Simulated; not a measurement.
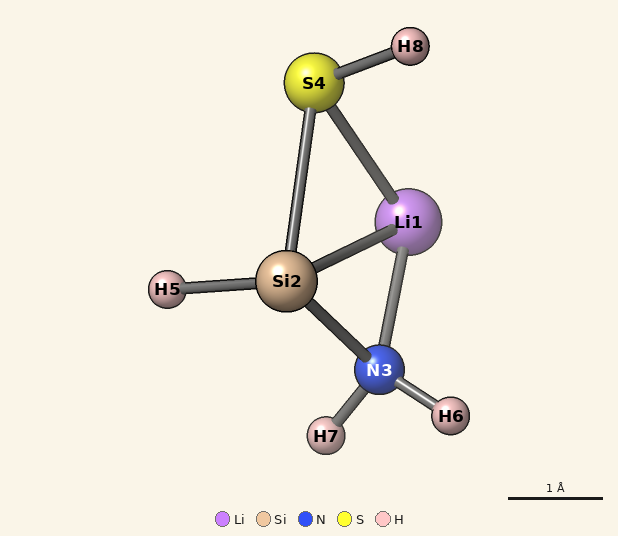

Orthographic view. Depth is shown by fading: the farther an atom, the more it takes the colour of the background. Computed geometry: PBE0-D4/def2-TZVP optimisation. No frequency run is at hand to confirm it as a minimum.

List all interatomic distances (Å) as a matrix.

```tsv
atom	Li1	Si2	N3	S4	H5	H6	H7	H8
Li1	0.00							
Si2	2.73	0.00						
N3	1.90	1.90	0.00					
S4	2.28	2.34	3.18	0.00				
H5	3.07	1.53	2.48	2.72	0.00			
H6	2.58	2.43	1.01	3.86	3.33	0.00		
H7	2.52	2.45	1.01	3.88	2.49	1.62	0.00	
H8	2.87	2.85	3.67	1.34	3.75	4.05	4.56	0.00
```

A run of the PBE0-D4/def2-TZVP relaxation behind this (8 atoms in its input) took 1.7 min of wall time on 2 threads of Intel Xeon Platinum 8259CL. The host was shared, and the program was a development build.
